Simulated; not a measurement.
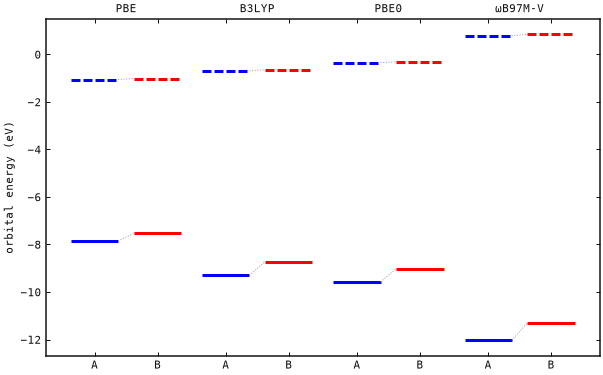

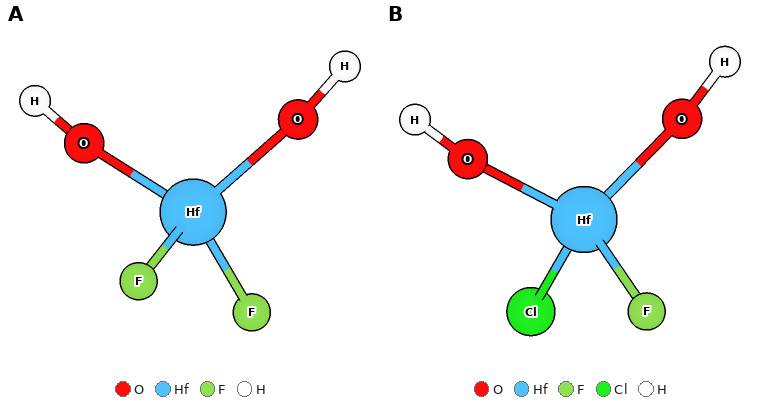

One change: A, HfH₂O₂F₂ (SMILES [OH][Hf]([OH])([F])[F]), becomes B, HfH₂O₂ClF (SMILES [OH][Hf]([OH])([F])[Cl]). F on Hf is replaced by Cl. HOMO (solid) and LUMO (dashed) computed in def2-TZVPP at PBE0-D4/def2-TZVP geometries, both minima by their frequencies, gas phase. Empty levels above zero depend strongly on the basis.

What does the change do to HOMO and LUMO?

PBE: the HOMO rises by 0.31 eV, the LUMO rises by 0.04 eV, and the separation goes from 6.78 to 6.52 eV. B3LYP: the HOMO rises by 0.58 eV, the LUMO rises by 0.06 eV, and the separation goes from 8.60 to 8.08 eV. PBE0: the HOMO rises by 0.56 eV, the LUMO rises by 0.04 eV, and the separation goes from 9.23 to 8.70 eV. ωB97M-V: the HOMO rises by 0.74 eV, the LUMO rises by 0.07 eV, and the separation goes from 12.81 to 12.14 eV.

Do the functionals agree on the effect?

They agree on the direction for both levels; the HOMO shift lies between 0.31 and 0.74 eV and the LUMO shift between 0.04 and 0.07 eV, while the separations themselves differ by up to 6.0 eV between functionals.

Caveats: core potentials past krypton; spin-orbit coupling is left out, and with Hf it can shift these values.
